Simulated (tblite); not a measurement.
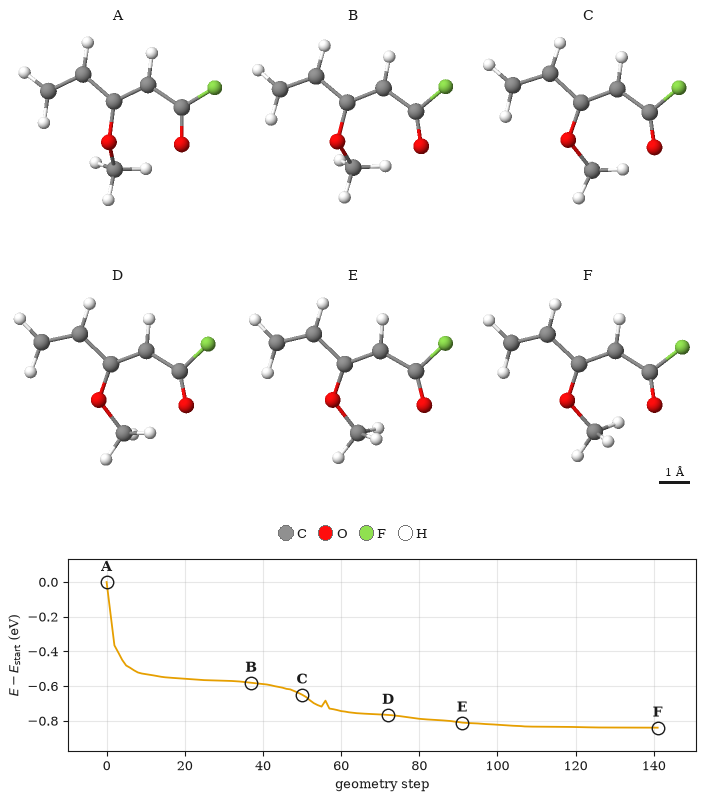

Frames of a relaxation of C$_{6}$H$_{7}$FO$_{2}$, marked on the history of the run. A ball-and-stick model, seen at a tilt.

The calculation used GFN2-xTB geometry optimisation, gas phase in tblite 0.8.0. 

What happens along the run?

The largest move after the best rigid fit is that of an H atom, 1.81 Å. By element the largest moves are H 1.81 Å, O 0.74 Å, F 0.65 Å, C 0.40 Å. Near-neighbour distances that change, for instance: C–O 1.251 → 1.191 Å, C–O 1.388 → 1.329 Å, C–F 1.339 → 1.382 Å, C–C 1.323 → 1.365 Å. Among the angles between lasting bonds that change: C–C–O 122.8° → 112.7°, C–C–O 123.5° → 133.2°, C–C–F 118.6° → 109.3°. Groups turn about C–O by about 85°. After 141 geometry steps the energy has fallen by 0.839 eV. Cost: 0.72 s on 1 thread of Arm Neoverse V2, on a shared host. From step 0 to 37: an H atom moves most (0.37 Å), energy −0.581 eV. From step 37 to 50: an H atom moves most (0.58 Å), energy −0.068 eV. From step 50 to 72: an H atom moves most (0.48 Å), energy −0.117 eV. From step 72 to 91: H atoms move most (0.48 Å), energy −0.044 eV. From step 91 to 141: an H atom moves most (0.31 Å), energy −0.029 eV.

```tsv
step	E − E(0), eV
0	0.0000
1	-0.1816
2	-0.3648
3	-0.4061
4	-0.4489
5	-0.4807
6	-0.4937
7	-0.5085
8	-0.5209
9	-0.5269
10	-0.5305
17	-0.5523
24	-0.5638
31	-0.5688
38	-0.5835
44	-0.6038
51	-0.6617
58	-0.7325
65	-0.7572
72	-0.7653
79	-0.7844
86	-0.7970
93	-0.8127
100	-0.8220
107	-0.8319
113	-0.8339
120	-0.8352
127	-0.8380
134	-0.8385
141	-0.8390
```
